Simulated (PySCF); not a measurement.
# C$_{5}$H$_{8}$SSi (SMILES C#C[SiH2]SC1CC1): what the fields show

Input

```
{"job": {"kind": "uv", "xc": "PBE0", "basis": "def2-SVPD", "nstates": 8, "ntriplets": 3}, "charge": 0, "multiplicity": 1}
C      3.178884     0.328518    -0.920527
C      2.542606    -0.106882     0.002870
Si     1.481036    -0.696678     1.395928
S     -0.163141     0.682041     1.589045
C     -0.822930     0.586024    -0.083415
C     -1.677616    -0.579157    -0.470834
C     -2.292564     0.773115    -0.276559
H      3.753329     0.697829    -1.721542
H      0.950176    -2.013195     1.050398
H      2.159904    -0.617844     2.678219
H     -0.139072     1.001005    -0.811343
H     -1.873376    -1.330972     0.279048
H     -1.580377    -0.972009    -1.472255
H     -2.626929     1.326707    -1.141013
H     -2.894344     0.929486     0.605387
```

Run with:

```sh
OMP_NUM_THREADS=1 python probes_run.py task.json out
```

Geometry: GFN2-xTB.

Computed with PBE0/def2-SVPD, SCF density, gas phase in PySCF 2.14.0.

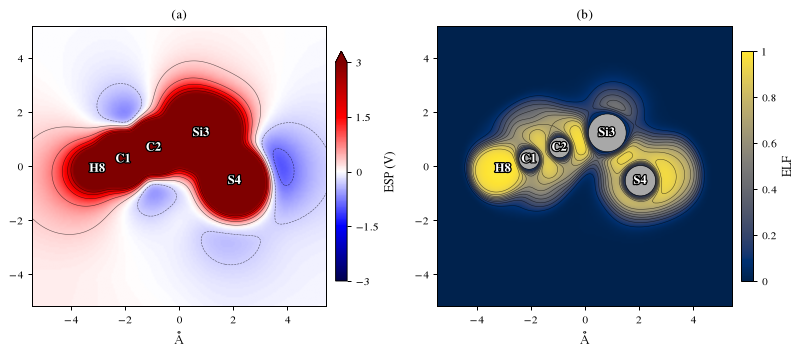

Figure 1. (a) molecular electrostatic potential; (b) ELF on the plane of atoms C2, Si3 and S4. Grey discs cover the atomic cores in the ELF map.

**What do the fields say about this system?**

Atoms in the plane: C, Si, S and H. C–C (1.20 Å): the ELF peaks at about 0.85 between the atoms: a short, multiple covalent bond. C–Si (1.85 Å): the ELF peaks at about 0.95 between the atoms, as expected for a covalent bond. Si–S (2.15 Å): the ELF peaks at about 0.95 between the atoms (localised, covalent bonding). C–H (1.05 Å): the ELF climbs to about 1 towards the hydrogen, as it does in any bond to H; an ordinary covalent bond to hydrogen. The ELF also peaks beside S4, away from the bonds: lone-pair regions. In this plane, outside the dense part of the molecule, the potential is most negative (−1.0 V) near S4.

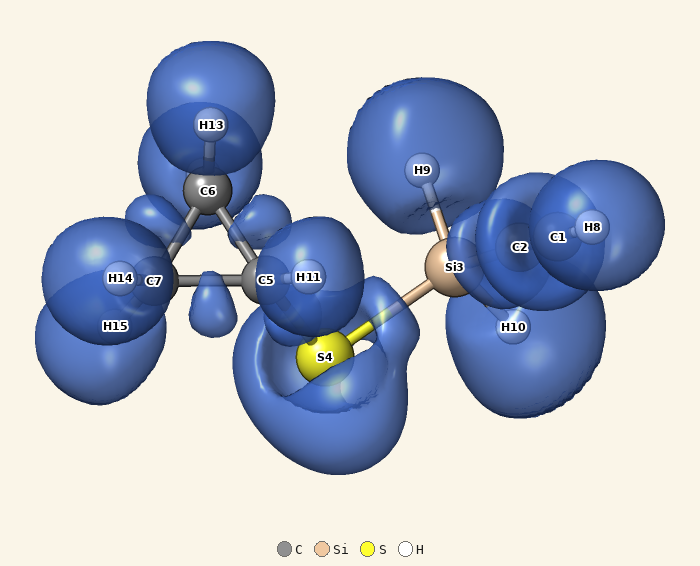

Figure 2. Isosurface of the ELF at 0.8 (blue), seen from one side. Only the valence region is drawn (cores and ρ < 0.01 e/Å³ removed).

**What do the ELF domains correspond to?**

At this value the surface marks out four regions between bonded C–C atoms (shared pairs), one region between bonded C–S atoms (shared pairs), one region between bonded C–Si atoms (shared pairs), eight regions around hydrogen nuclei and one region on S in which the atom's valence shell and bonds are merged. Along the contacts the grid gives the following. C–S (1.80 Å): the ELF peaks at about 0.90 between the atoms: a covalent bond.

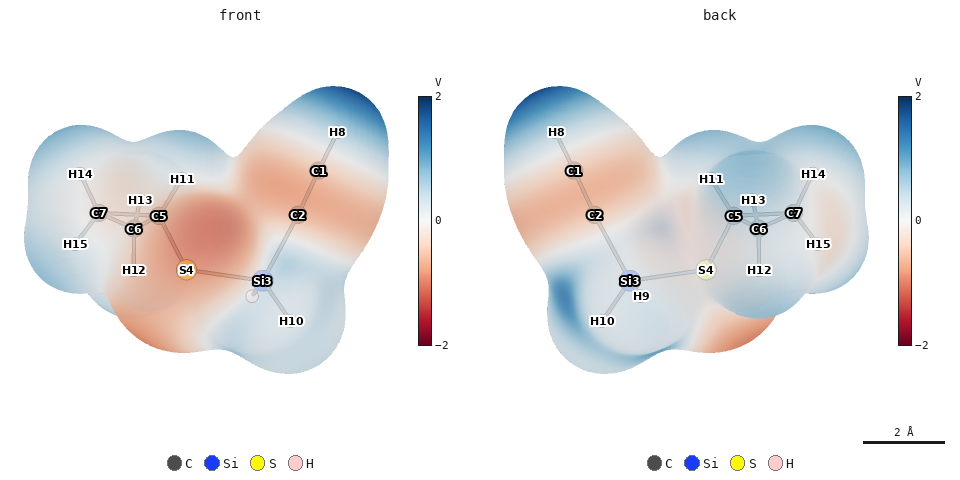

Figure 3. The molecular electrostatic potential painted on the density surface at 0.002 e/bohr³, seen from the front and from behind; red is negative and blue positive.

**Where is the surface potential most negative and most positive?**

The most negative region (about −1.1 V, or −25 kcal/mol for a unit charge) lies over S4, the most positive (about +1.7 V, or +39 kcal/mol for a unit charge) over H8.

Timing: the TDDFT PBE0/def2-SVPD run behind this (15 atoms in its input) took 38 s on one thread of Intel Xeon Platinum 8488C, with a peak memory of 0.85 GiB. The host was shared, so the time is rough.
